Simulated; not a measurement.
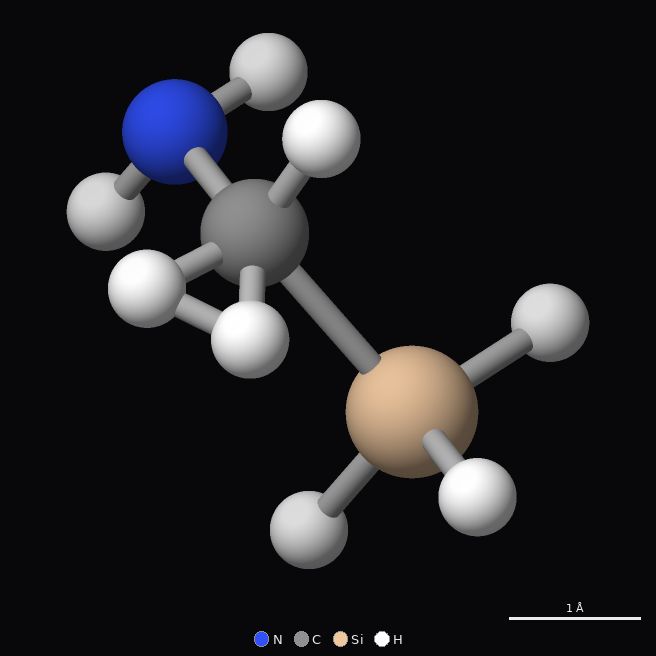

The structure as it stands in the input.

Input file:

```yaml
crystal:
  periodic: [false, false, false]
  atoms:
    - {symbol: N, position_ang: [-0.870798, 1.032892, -0.315148]}
    - {symbol: C, position_ang: [-0.449616, -0.412077, -0.351244]}
    - {symbol: Si, position_ang: [1.200850, -0.739184, 0.571214]}
    - {symbol: H, position_ang: [0.069228, -1.203849, -0.828212]}
    - {symbol: H, position_ang: [-0.165582, 1.635385, -0.745744]}
    - {symbol: H, position_ang: [-0.998506, 1.357817, 0.646026]}
    - {symbol: H, position_ang: [-0.371791, -0.691320, -1.403105]}
    - {symbol: H, position_ang: [-1.264581, -0.988811, 0.088817]}
    - {symbol: H, position_ang: [0.988202, -0.305045, 1.972755]}
    - {symbol: H, position_ang: [2.223232, 0.105809, -0.091143]}
    - {symbol: H, position_ang: [1.460225, -2.185395, 0.438544]}
basis:
  gaussian: {orbitals: def2-SVP}
total_charge: 1
hamiltonian: {xc: pbe, dispersion: d4}
relax: {f_tol: 0.03, max_steps: 250}
```

It was started with:

```sh
dft run in.yaml --threads 2 --pin off --events-out ev --progress --plain --max-ram 4352MiB
```

Result (its end):

```
990 factors; their error is unknown
mean field -10514.69254925 eV, -386.4078240702 hartree, gradient 2.0e-5 eV, S^2 0.000000; 1 other end points of the search recorded, 0 dependent functions left out
the calculation of the forces begins
reference -10514.69258473 eV, -386.4078253742 hartree; 17, 17 occupied and 69, 69 virtual orbitals, 990 factors
Total energy: -10514.81290962 eV, -386.4122472323 hartree
Atom 0 at    -1.145253     1.163935    -0.558688 Å, force    -0.004695     0.008478     0.006538 eV/Å
Atom 1 at    -0.972920    -0.136638    -0.607934 Å, force     0.007677    -0.013645    -0.008453 eV/Å
Atom 2 at     1.777663    -1.130066     0.769909 Å, force     0.008380     0.000094     0.000964 eV/Å
Atom 3 at     0.431117    -0.625773     0.109998 Å, force    -0.003042     0.001155    -0.001377 eV/Å
Atom 4 at    -0.762752     1.786924    -1.280462 Å, force    -0.004715     0.003435     0.006694 eV/Å
Atom 5 at    -1.601244     1.617248     0.242551 Å, force     0.004832     0.008355    -0.007343 eV/Å
Atom 6 at    -0.622532    -0.584165    -1.551787 Å, force    -0.003210    -0.004061     0.004992 eV/Å
Atom 7 at    -1.531490    -0.767444     0.101885 Å, force     0.002455    -0.003620    -0.002510 eV/Å
Atom 8 at     1.543136    -0.954172     2.236194 Å, force    -0.004110     0.001384     0.005367 eV/Å
Atom 9 at     2.810782    -0.211723     0.198024 Å, force    -0.000660     0.001457    -0.002232 eV/Å
Atom 10 at     1.894357    -2.551904     0.323071 Å, force    -0.002912    -0.003033    -0.002641 eV/Å
Dipole moment:    -0.657232     0.510423    -0.298167 e Å
```

Cost: the run behind this (11 atoms in its input) took 22 s on 2 threads of Arm Neoverse V2. The host was shared, and the program was a development build.
